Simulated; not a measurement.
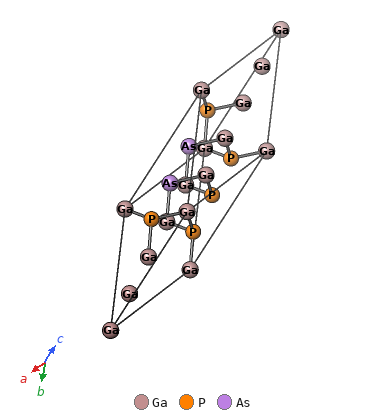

An orthographic ball-and-stick view of the structure, slightly off an axis. One simulation cell is outlined, and atoms on its boundary appear in each equivalent place.

Input deck:
```yaml
crystal:
  lattice:
    - [-1.9787547, 1.9787547, 14.0162517]
    - [1.9787547, -1.9787547, 14.0162517]
    - [1.9787547, 1.9787547, -14.0162517]
  atoms:
    - { symbol: Ga, position: [0.597006, 0.597006, 0.0] }
    - { symbol: Ga, position: [0.201435, 0.201435, 0.0] }
    - { symbol: Ga, position: [0.798565, 0.798565, 0.0] }
    - { symbol: Ga, position: [0.402994, 0.402994, 0.0] }
    - { symbol: Ga, position: [0.0, 0.0, 0.0] }
    - { symbol: P, position: [0.25, 0.75, 0.5] }
    - { symbol: P, position: [0.451478, 0.951478, 0.5] }
    - { symbol: P, position: [0.048522, 0.548522, 0.5] }
    - { symbol: As, position: [0.850775, 0.350775, 0.5] }
    - { symbol: As, position: [0.649225, 0.149225, 0.5] }
basis:
  ecutwfc: 420
kpoints:
  mp_grid: { grid: [10, 10, 10] }
  band_path:
    path:
      - [[0.0, 0.0, 0.0], [0.0, 0.0, 0.5], [0.25, 0.25, 0.25], [0.0, 0.5, 0.0], [0.0, 0.0, 0.0], [0.5, 0.5, -0.5], [0.25498265, 0.74501735, -0.25498265]]
      - [[-0.25498265, 0.25498265, 0.25498265], [0.0, 0.0, 0.0]]
      - [[0.0, 0.0, 0.5], [-0.00996529, 0.00996529, 0.5]]
      - [[0.5, 0.5, -0.00996529], [0.5, 0.5, -0.5]]
    npoints: 14
hamiltonian:
  xc: pbe
scf:
  occupations: { method: gaussian, width: 0.02 }
  n_extra_bands: 25
output:
  forces: true
  stress: true
  eigenvalues: true
  populations: true
  dos: { projected: true, de: 0.02, nscf_kmesh: { grid: [15, 15, 15] } }
  bader: true
  write_density: true
  write_potential: true
  elf: true
  volumetric_format: npy
```
Run as:
```sh
dft run input.yaml --threads 4 --pin off --max-ram 8192MiB --backend cpu --events-out ev --progress --plain --runs-dir out
```

Calculation details: DFT PBE, scalar-relativistic, plane waves, PAW; E_cut = 420 eV, k-point mesh 10×10×10, Gaussian smearing of 0.02 eV, no spin polarisation.

What are the atomic charges by Bader's partition?

Answer. Ga +0.76 to +0.83 e; As -0.69 e; P -0.83 e.

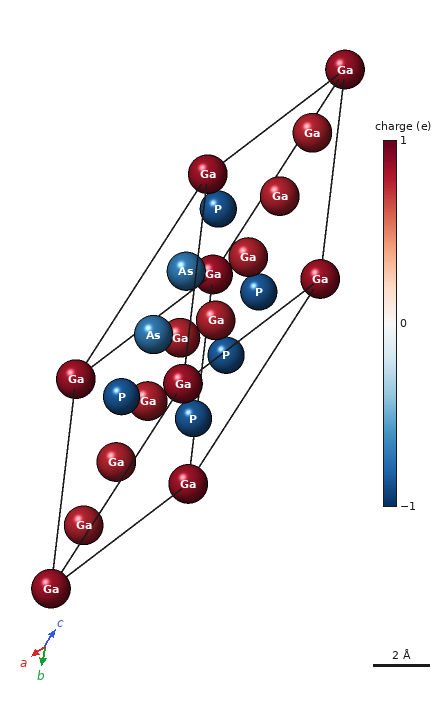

The atoms coloured by those charges.

Its origin is a structure type filled with these elements by a generator (whether the compound takes this form wasn't checked). Earlier steps of the study, as a rule a relaxation of our own, may have changed the cell and positions, so they can lie some per cent off the listed ones. It was the input of a calculation with the program.

Cost: the PBE single point behind this (10 atoms in its input) took 5.6 min of wall time on 4 threads of AMD EPYC 7R43 (Zen 3), with a peak memory of 3 GiB. The host was shared, and the program was a development build.
